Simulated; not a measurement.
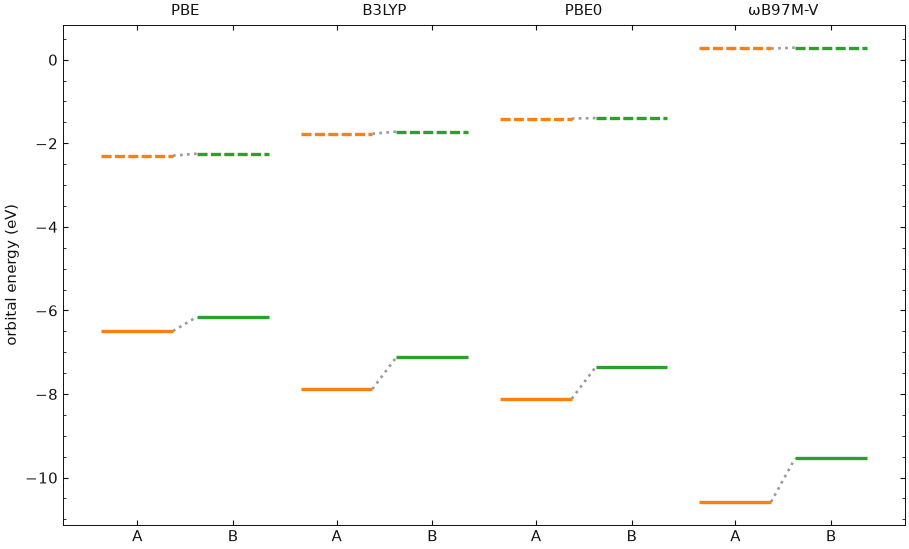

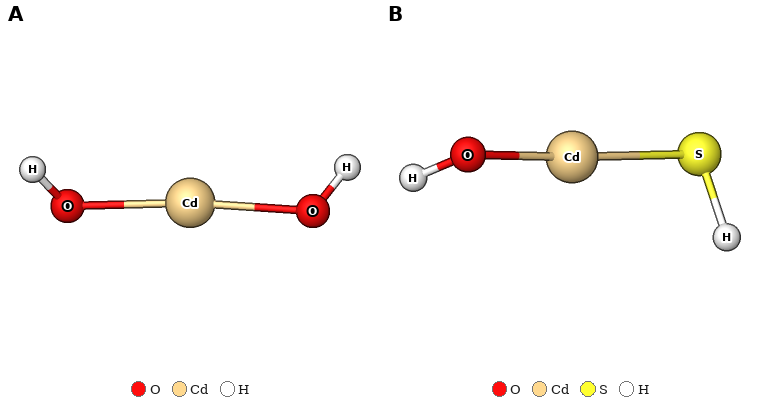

One change: A, CdH₂O₂ (SMILES [OH][Cd][OH]), becomes B, CdH₂SO (SMILES [OH][Cd][SH]). OH on Cd is replaced by SH. HOMO (solid) and LUMO (dashed) computed in def2-TZVPP at PBE0-D4/def2-TZVP geometries, both minima by their frequencies, gas phase. Empty levels above zero depend strongly on the basis.

What does the change do to HOMO and LUMO?

Answer. PBE: the HOMO rises by 0.34 eV, the LUMO rises by 0.05 eV, and the separation goes from 4.20 to 3.90 eV. B3LYP: the HOMO rises by 0.76 eV, the LUMO rises by 0.05 eV, and the separation goes from 6.11 to 5.40 eV. PBE0: the HOMO rises by 0.76 eV, the LUMO hardly moves, and the separation goes from 6.71 to 5.96 eV. ωB97M-V: the HOMO rises by 1.04 eV, the LUMO rises by 0.02 eV, and the separation goes from 10.85 to 9.83 eV.

Do the functionals agree on the effect?

Answer. They agree on the direction for both levels; the HOMO shift lies between 0.34 and 1.04 eV and the LUMO shift between 0.01 and 0.05 eV, while the separations themselves differ by up to 6.7 eV between functionals.

Known limits of this run: core potentials past krypton.
